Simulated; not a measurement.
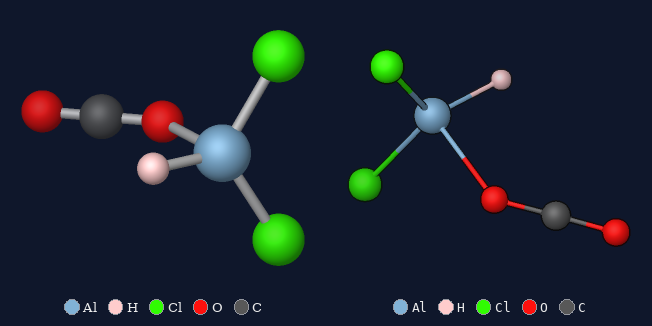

Both panels show the same species.

The computed structure is the end point of a PBE0-D4/def2-TZVP optimisation.

Describe the molecule.

Formula CHAlCl2O2. The point group is Cs. Coordination, clear cases only: 1 O bent; 1 C linear.

More results for the same structure follow; atom numbers are the same in all pictures, views and colours differ.

Vibrations

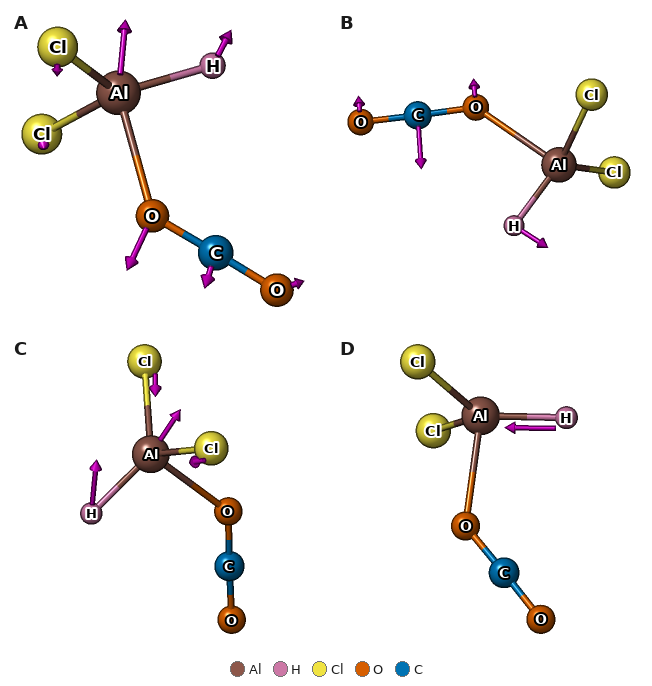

4 normal modes of one molecule or complex, as arrows. Harmonic vibrations computed with RKS PBE0-D4/def2-TZVP at a stationary point of the same level.

Match the panels to the wavenumbers 219 cm⁻¹, 469 cm⁻¹, 681 cm⁻¹, 1979 cm⁻¹.

A: 219 cm⁻¹
B: 681 cm⁻¹
C: 469 cm⁻¹
D: 1979 cm⁻¹, Al–H stretching

Electronic properties

Level of theory: RKS PBE0-D4/def2-TZVPP.

Estimate the dispersion correction.

−16.0 kJ/mol.

Estimate the LUMO energy (Kohn–Sham orbital).

−0.94 eV.

Estimate the HOMO energy (Kohn–Sham orbital).

−8.79 eV.

Dipole moment

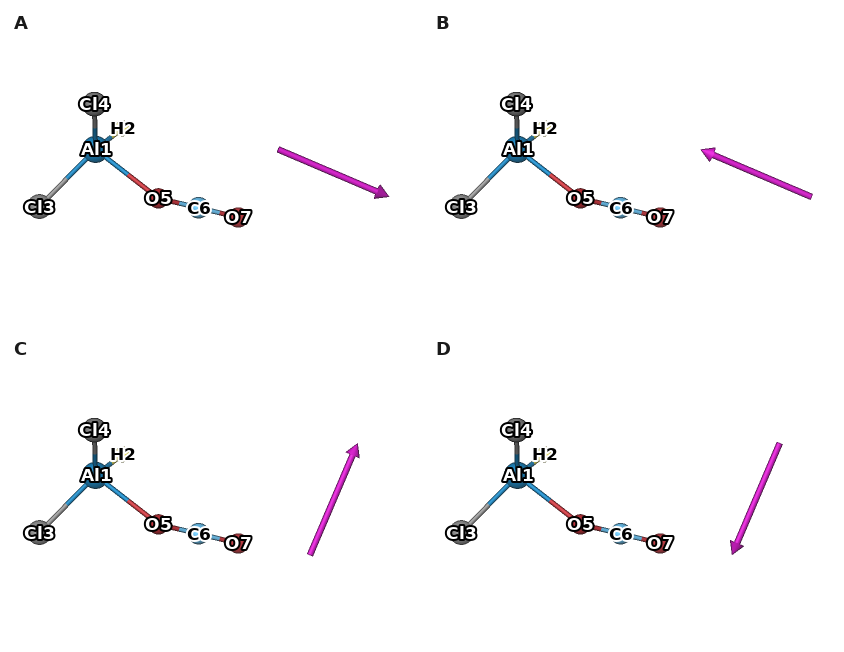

The same molecule four times, each with an arrow. Level of theory: RKS PBE0-D4/def2-TZVP.

Which arrow points along the dipole moment, from the negative to the positive end?

A. The dipole moment is 3.67 D; it points from the side of Cl3, Cl4 to the side of O7 (the outermost atoms at the two ends).

Charges

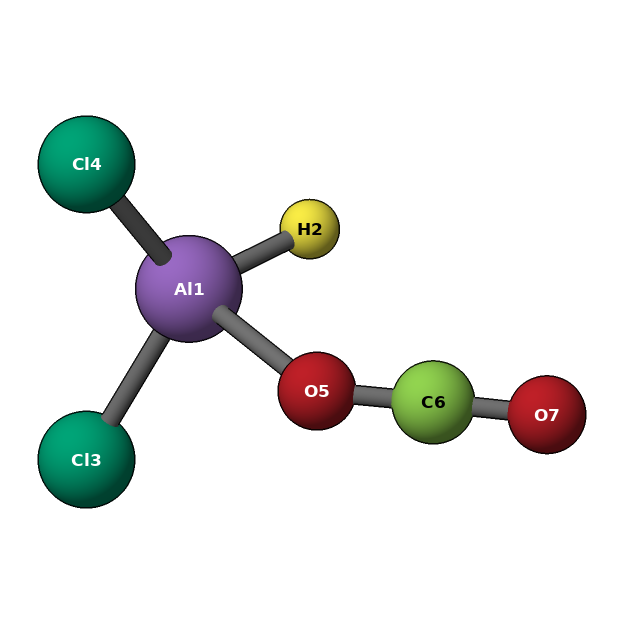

The questions are on Mulliken charges. Method: RKS PBE0-D4/def2-TZVP.

Which atom carries the highest charge (most positive or least negative)?

Al1 (0.48 e).

And the lowest?

Cl3, Cl4 (−0.27 e).

List the Mulliken charges.

```csv
atom,value (e)
Al1,0.48
H2,−0.12
Cl3,−0.27
Cl4,−0.27
O5,−0.16
C6,0.46
O7,−0.11
```

Mulliken values depend strongly on the basis set and can even reverse the polarity of a bond.

Wall-clock times with 7 atoms in the input: PBE0-D4/def2-TZVPP, 2.7 s; PBE0-D4/def2-TZVP, 38 s; PBE0-D4/def2-TZVP vibrational analysis, 95 s. They ran on 4 threads of Arm Neoverse V2. Launch command: `dft run in.yaml --threads 4 --pin off --events-out ev --progress --plain --max-ram 9574MiB`. The times give a sense of scale, and aren't a controlled comparison. The hosts were shared with other jobs. The program was a development build.
